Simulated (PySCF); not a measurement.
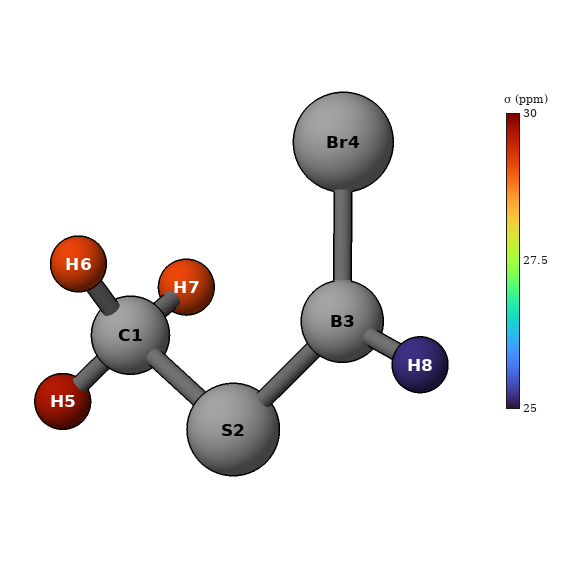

Atoms are coloured by their isotropic NMR shieldings (H only, the others grey). The geometry was computed by an optimisation with PBE0-D3(BJ)/def2-SVP. No frequency run is at hand to confirm it as a minimum. Method: GIAO WP04/pcSseg-2 NMR shielding, non-relativistic, gas phase (PySCF 2.14.0).

Give the isotropic NMR shieldings of the H atoms atom by atom.

| atom | σ (ppm) |
| --- | --- |
| H5 | 29.65 |
| H6 | 29.19 |
| H7 | 29.17 |
| H8 | 25.21 |

The WP04/pcSseg-2 NMR shielding run behind this (8 atoms in its input) took 21 s on one thread (processor not recorded).
